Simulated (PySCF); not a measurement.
# Core-level calculation, with input and output: C3H7NOSi

System: C3H7NOSi, SMILES O=C1CCN[SiH2]1.
Method: delta-SCF UKS HF, pcX-2 on the ionised atom, pcseg-1 elsewhere, spin-free X2C (PySCF 2.14.0).

The run did not end well.

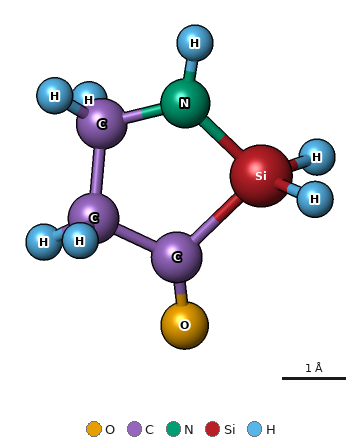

*The input geometry (ball-and-stick view, seen at a tilt).*

Input
```
{"job": {"kind": "xps", "xc": "HF"}, "charge": 0, "multiplicity": 1}
O     -0.158738    -2.588839     0.009252
C     -0.043028    -1.392241     0.089883
C     -1.210894    -0.416555     0.168450
C     -0.764598     0.953450    -0.340379
N      0.629021     1.137202     0.045141
Si     1.570356    -0.312844     0.141340
H     -1.466511    -0.349576     1.241952
H     -2.086245    -0.825616    -0.357175
H     -1.391789     1.749061     0.094525
H     -0.910235     1.003091    -1.438219
H      0.989135     2.077277    -0.051594
H      2.368223    -0.440424     1.398499
H      2.481169    -0.612976    -1.009692
```

The first line tells a small driver script what to run in PySCF; the rest is the geometry in Å.

Machine: 1 CPU thread, shared host.

Launched with:
```bash
OMP_NUM_THREADS=1 python <driver script> task.json out
```

Output
```
ground state, core basis on atom 0 (O), 154 functions
  cycle   1  E = -536.39434076  |g| = 7.81e-01
  cycle   2  E = -536.47674212  |g| = 6.60e-01
  cycle   3  E = -536.55389334  |g| = 7.64e-02
  cycle   4  E = -536.55665421  |g| = 2.45e-02
  cycle   5  E = -536.55693939  |g| = 1.01e-02
  cycle   6  E = -536.55700510  |g| = 4.92e-03
  cycle   7  E = -536.55701948  |g| = 1.67e-03
  cycle   8  E = -536.55702091  |g| = 5.29e-04
  cycle   9  E = -536.55702109  |g| = 1.03e-04
  E(ground) = -536.55702109 Eh
hole in O 1s of atom 0
  cycle   1  E = -515.98760164  |g| = 2.20e+00
[... 289 cycles left out ...]
  cycle   6  E = -532.67311277  |g| = 5.37e-03
  cycle   7  E = -532.67318281  |g| = 3.02e-03
  cycle   8  E = -532.67320885  |g| = 1.57e-03
  cycle   9  E = -532.67321753  |g| = 8.70e-04
  cycle  10  E = -532.67321996  |g| = 7.55e-04
  cycle  11  E = -532.67322184  |g| = 7.29e-04
  cycle  12  E = -532.67322473  |g| = 7.12e-04
  cycle  13  E = -532.67323257  |g| = 6.78e-04
  cycle  14  E = -532.67325035  |g| = 6.02e-04
  cycle  15  E = -532.67326774  |g| = 4.78e-04
  E(ion) = -532.67326774 Eh   <S^2> = 0.7718   hole on atom = 1.002   binding energy = 106.827 eV
  2p3/2 = 106.616 eV   2p1/2 = 107.210 eV
```

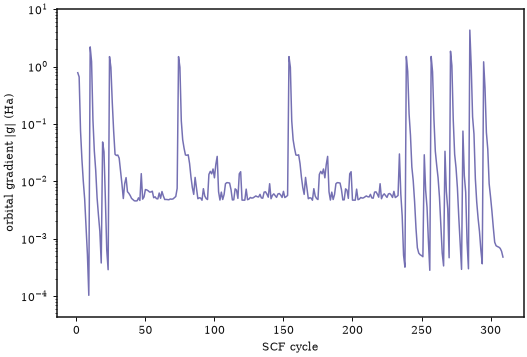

*Convergence of the self-consistent field: orbital gradient |g| against the SCF cycle.*

All cycles printed in the log are drawn one after another.

Outcome

| quantity | value |
| --- | --- |
| outcome | not converged |
| wall time | 2.2 min |
| peak memory | 0.59 GiB |

What went wrong

The run did not converge. At least one of its steps failed, so the values that rest on that step are not results. The core-hole state is spin-contaminated. Checks after the run noted: C1s on atom 1: valence filled by overlap, may be an excited ion; C1s on atom 1: not converged or hole moved.

Hardware: one thread of Arm Neoverse N1. The machine was shared with other jobs.
